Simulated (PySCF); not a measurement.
```xyz
4
charge -1, multiplicity 1
Ra    0.0000    0.0000    0.0000
H     0.0016    0.0000    2.5419
H     2.2006    0.0000   -1.2724
H    -2.2022    0.0000   -1.2696
```

Work out the structure from the coordinates.

Formula RaH₃⁻. This geometry has D3h symmetry. All atoms lie on one plane. Coordination: 1 Ra trigonal planar.

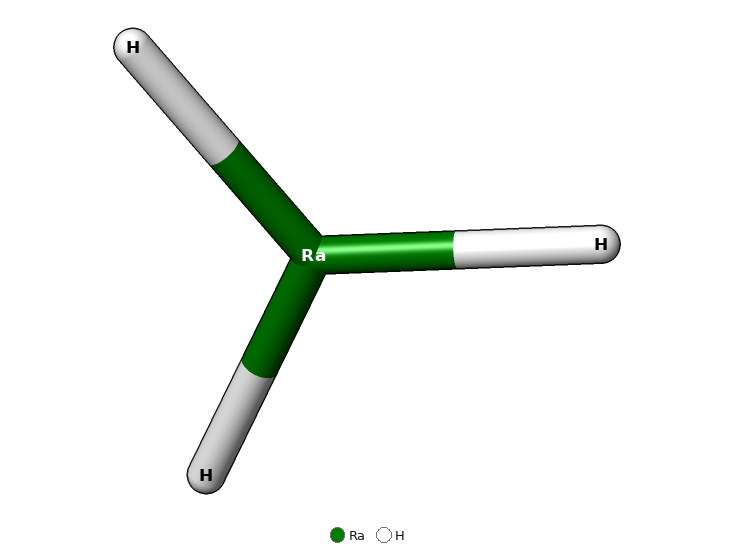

The picture comes from a calculation with PySCF.

Cost: the PySCF run behind this (4 atoms in its input) took 91 s on 2 threads of Arm Neoverse N1. The host was shared, so the time is rough.
